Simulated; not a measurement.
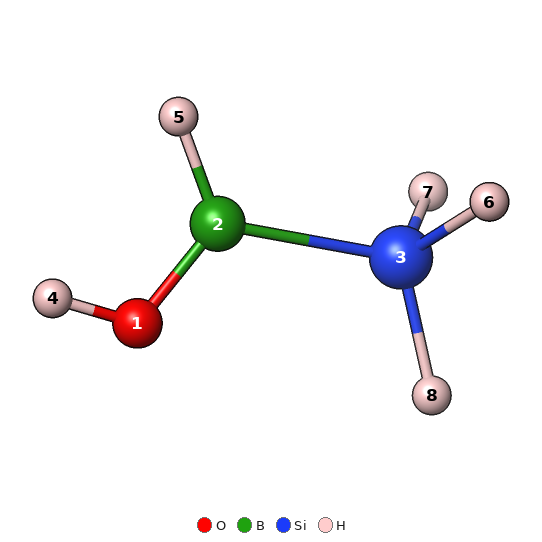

Numbered structure. The computed structure is the end point of a PBE0-D4/def2-TZVP optimisation.

Give the bond lengths.

| bond | length (Å) | order |
| --- | --- | --- |
| O1–B2 | 1.350 | single |
| O1–H4 | 0.962 | single |
| B2–Si3 | 2.027 | single |
| B2–H5 | 1.206 | single |
| Si3–H6 | 1.492 | single |
| Si3–H7 | 1.492 | single |
| Si3–H8 | 1.488 | single |

The PBE0-D4/def2-TZVP relaxation behind this (8 atoms in its input) took 19 s of wall time on 2 threads of Arm Neoverse V1. The host was shared, and the program was a development build.
